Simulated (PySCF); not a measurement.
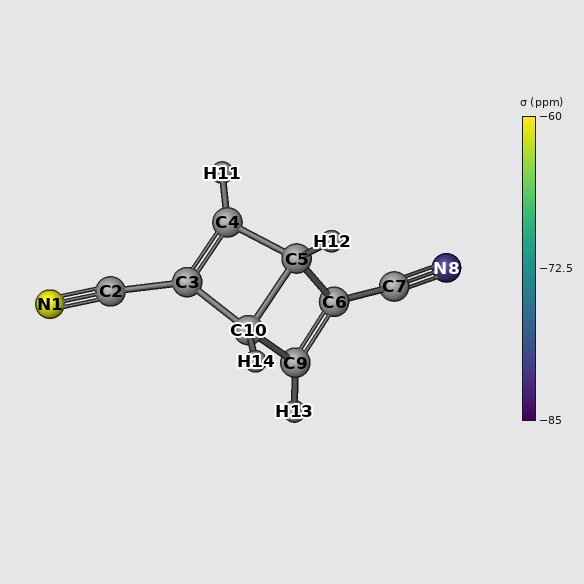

Atoms are coloured by their isotropic NMR shieldings (N only, the others grey). Geometry: a frame of a GFN2-xTB molecular-dynamics simulation, not a minimum. Method: GIAO PBE0/pcSseg-1 NMR shielding, non-relativistic, gas phase (PySCF 2.14.0).

Give the isotropic NMR shieldings of the N atoms atom by atom.

```csv
atom,σ (ppm)
N1,−61.2
N8,−81.0
```

Time and hardware: the PBE0/pcSseg-1 NMR shielding run behind this (14 atoms in its input) needed 65 s (wall time) on one thread (processor not recorded).
